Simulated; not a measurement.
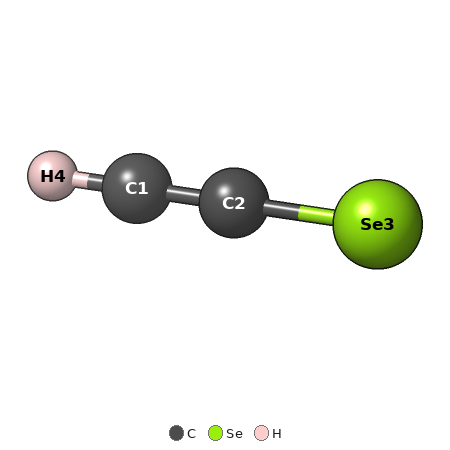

State: charge −1, singlet. The geometry was computed by an optimisation with PBE0-D4/def2-TZVPD. No frequency run is at hand to confirm it as a minimum.

**How are the neighbours of atom 2 arranged?**

C2 has 2 neighbours (C1 at 1.22, Se3 at 1.81 Å); the arrangement is linear.

**Describe the coordination of atom 1.**

C1 has 2 neighbours (C2 at 1.22, H4 at 1.06 Å); the arrangement is linear.

Run time: the PBE0-D4/def2-TZVPD run behind this (4 atoms in its input) took 16 s of wall time on 2 threads of Arm Neoverse V1. The host was shared, so the time is rough. The program was a development build.
